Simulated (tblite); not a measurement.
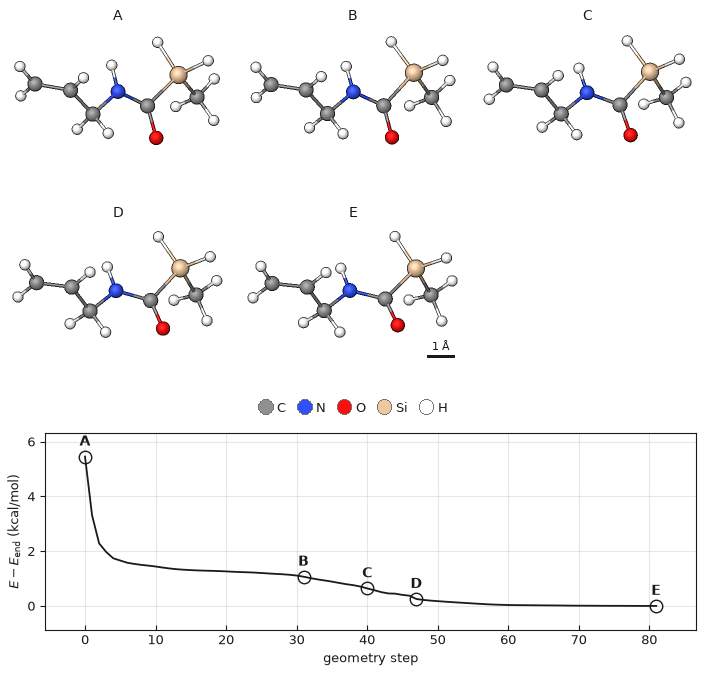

Frames of a relaxation of C$_{5}$H$_{11}$NOSi, marked on the history of the run. The picture is a ball-and-stick view, seen from a free direction.

All numbers below come from tblite 0.8.0, GFN2-xTB geometry optimisation, gas phase. 

What happens along the run?

Over 81 geometry steps the energy falls by 5.45 kcal/mol. The largest move after the best rigid fit is that of the O atom, 0.82 Å. By element the largest moves are O 0.82 Å, H 0.80 Å, N 0.42 Å, C 0.35 Å, Si 0.19 Å. Among the contacts that change: C–Si 1.846 → 1.895 Å, C–C 1.357 → 1.320 Å, H–Si 1.499 → 1.474 Å, C–N 1.374 → 1.351 Å. Bond angles that change, for instance: H–Si–H 104.8° → 110.6°, C–Si–C 112.4° → 107.9°, C–Si–H 111.7° → 107.4°. Among other motions, groups turn about C–N by about 40°, C–Si by about 35°. From step 0 to 31: an H atom moves most (0.20 Å), energy −4.38 kcal/mol. From step 31 to 40: O and H atoms move most (0.23 Å), energy −0.43 kcal/mol. From step 40 to 47: the O atom moves most (0.27 Å), energy −0.39 kcal/mol. From step 47 to 81: the O atom moves most (0.22 Å), energy −0.25 kcal/mol.

```json
{"step": "0", "E − E(0), kcal/mol": "0.00"}
{"step": "1", "E − E(0), kcal/mol": "-2.14"}
{"step": "2", "E − E(0), kcal/mol": "-3.17"}
{"step": "3", "E − E(0), kcal/mol": "-3.48"}
{"step": "4", "E − E(0), kcal/mol": "-3.71"}
{"step": "5", "E − E(0), kcal/mol": "-3.79"}
{"step": "6", "E − E(0), kcal/mol": "-3.87"}
{"step": "7", "E − E(0), kcal/mol": "-3.92"}
{"step": "8", "E − E(0), kcal/mol": "-3.95"}
{"step": "9", "E − E(0), kcal/mol": "-3.98"}
{"step": "10", "E − E(0), kcal/mol": "-4.01"}
{"step": "14", "E − E(0), kcal/mol": "-4.13"}
{"step": "17", "E − E(0), kcal/mol": "-4.16"}
{"step": "21", "E − E(0), kcal/mol": "-4.20"}
{"step": "25", "E − E(0), kcal/mol": "-4.25"}
{"step": "29", "E − E(0), kcal/mol": "-4.31"}
{"step": "32", "E − E(0), kcal/mol": "-4.44"}
{"step": "36", "E − E(0), kcal/mol": "-4.61"}
{"step": "40", "E − E(0), kcal/mol": "-4.81"}
{"step": "44", "E − E(0), kcal/mol": "-5.00"}
{"step": "47", "E − E(0), kcal/mol": "-5.20"}
{"step": "51", "E − E(0), kcal/mol": "-5.29"}
{"step": "55", "E − E(0), kcal/mol": "-5.36"}
{"step": "59", "E − E(0), kcal/mol": "-5.41"}
{"step": "62", "E − E(0), kcal/mol": "-5.42"}
{"step": "66", "E − E(0), kcal/mol": "-5.43"}
{"step": "70", "E − E(0), kcal/mol": "-5.44"}
{"step": "74", "E − E(0), kcal/mol": "-5.45"}
{"step": "77", "E − E(0), kcal/mol": "-5.45"}
{"step": "81", "E − E(0), kcal/mol": "-5.45"}
```

The GFN2-xTB geometry optimisation behind this (19 atoms in its input) took 0.62 s of wall time on one thread of Arm Neoverse V1, with a peak memory of 0.18 GiB. The host was shared with other jobs, which can slow a run.
